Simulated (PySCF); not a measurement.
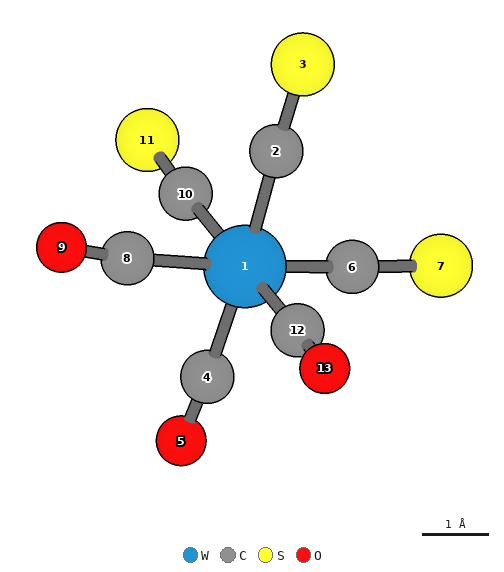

WC6S3O3, before the relaxation. The picture is a ball-and-stick view, seen from a free direction.

The start comes from GFN2-xTB. Its atoms were then displaced at random by about 0.03 Å.

Level of theory: PBE0-D3(BJ)/def2-SVP geometry optimisation, gas phase (PySCF).

```xyz
13

W    -0.0003   -0.1384   -0.0469
C    -0.0769   -0.0605    1.9657
S    -0.0863   -0.0031    3.4812
C     0.0673   -0.0268   -2.0844
O     0.0015   -0.0056   -3.2433
C     1.9580   -0.0191   -0.0395
S     3.5319    0.0216    0.0251
C    -2.0301   -0.0301   -0.0538
O    -3.2201    0.0097    0.0654
C    -0.0503    1.9624   -0.0125
S    -0.0043    3.4948    0.0259
C    -0.0065   -2.0736   -0.0223
O    -0.0533   -3.1835   -0.0384
```

Question: Where does the relaxation end?

Answer: After 8 geometry steps the energy has fallen by 82.5 kJ/mol. The largest move after the best rigid fit is that of O13, 0.15 Å. Largest moves by element: O 0.15 Å, C 0.13 Å, W 0.10 Å, S 0.09 Å. Some distances before and after: W1–C12 1.935 → 2.114 Å, W1–C8 2.033 → 2.114 Å, W1–C10 2.102 → 2.025 Å, W1–C4 2.042 → 2.114 Å. Bond angles that change, for instance: C6–W1–C8 173.5° → 178.2°, C8–W1–C10 85.6° → 89.8°, W1–C4–O5 174.4° → 178.3°. The run took 3.9 min on 1 thread of Intel(R) Xeon(R) 6975P-C, on a shared host.

Final geometry:

```xyz
13

W    -0.0413   -0.0490   -0.0440
C    -0.0393   -0.0391    1.9820
S    -0.0103    0.0023    3.5285
C    -0.0010   -0.0118   -2.1574
O     0.0439    0.0314   -3.2954
C     1.9843   -0.0307   -0.0085
S     3.5296    0.0170    0.0541
C    -2.1553   -0.0211   -0.0341
O    -3.2941    0.0158   -0.0071
C    -0.0219    1.9761   -0.0153
S     0.0245    3.5216    0.0402
C    -0.0140   -2.1630   -0.0266
O     0.0255   -3.3015    0.0059
```

The end point in the same view:

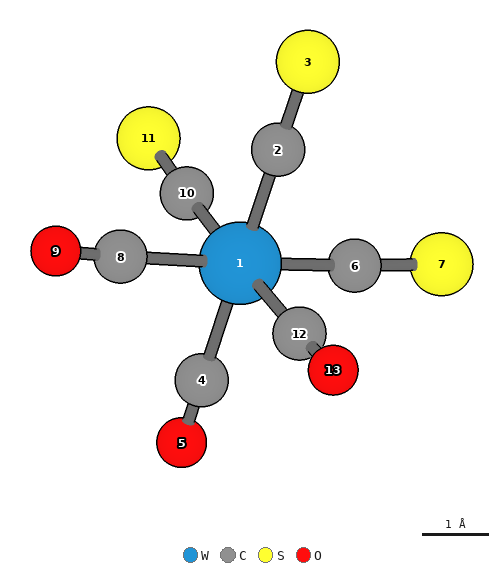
